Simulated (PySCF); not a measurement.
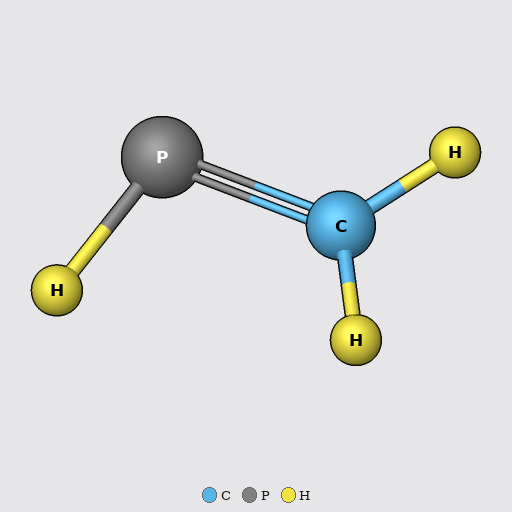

The computed structure is the end point of a PBE0-D3(BJ)/def2-SVP optimisation. No frequency run is at hand to confirm it as a minimum. Program: PySCF 2.14.0.

Tabulate dipole (D), HOMO energy (eV) at these levels: BHandHLYP/aug-pcX-1 (pcseg-1 on H) (def2-SVPD on P); PBE0/pcSseg-1 in chloroform (IEF-PCM); PBE0/pcSseg-1 in water (IEF-PCM); ωB97X-D/def2-SVPD; ωB97X-D/def2-SVPD in chloroform (IEF-PCM); ωB97X-D/def2-SVPD in water (IEF-PCM).

```csv
level,dipole (D),HOMO energy (eV)
BHandHLYP/aug-pcX-1 (pcseg-1 on H) (def2-SVPD on P),0.90,−8.65
PBE0/pcSseg-1 in chloroform (IEF-PCM),1.28,−7.78
PBE0/pcSseg-1 in water (IEF-PCM),1.39,−7.77
ωB97X-D/def2-SVPD,0.97,−9.65
ωB97X-D/def2-SVPD in chloroform (IEF-PCM),1.24,−9.60
ωB97X-D/def2-SVPD in water (IEF-PCM),1.37,−9.60
```

Run times: 6 timed runs behind this (inputs of 5 atoms) needed 0.75 to 2.2 s of wall time each (median 1.4 s), on one thread of Arm Neoverse V2. The hosts were shared, so the times are rough.
